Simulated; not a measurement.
# Electron bands of 1T-MgI₂ 5 layers in an electric field

1T-MgI₂ 5 layers, with a = 4.125 Å in the plane. Computed with PBE (a plane-wave cutoff of 420 eV and 12 × 12 × 1 k-points). The field stands at right angles to the layer. Each panel has its zero at its own valence-band top.

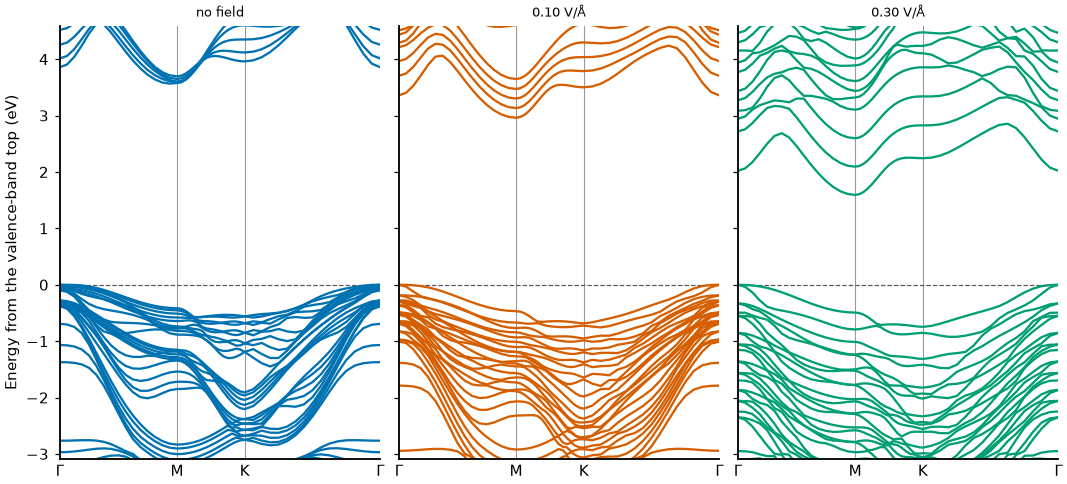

| field | gap on the path (eV) | smallest vertical gap (eV) | valence top | conduction bottom |
| --- | --- | --- | --- | --- |
| no field | 3.57 | 3.86 | Γ | between M and Γ (about 6 % of the way from M) |
| 0.10 V/Å | 2.96 | 3.36 | Γ | M |
| 0.30 V/Å | 1.59 | 2.02 | Γ | M |

The gap on this path is largest with no field, 3.57 eV, and smallest with 0.30 V/Å, 1.59 eV. PBE as a rule gives too small a gap, so the measured one is probably larger. Spin–orbit coupling is left out.

Run times and hardware (PBE-D3(BJ), MgI2, 15 atoms, k-mesh 12×12×1, cutoff 420 eV), all on 4 threads of Arm Neoverse V1, shared host:

| run | runs | wall time |
| --- | --- | --- |
| SCF, bands and DOS | 1 | 3.6 min |
| SCF and bands | 2 | 3.7 to 3.9 min each |
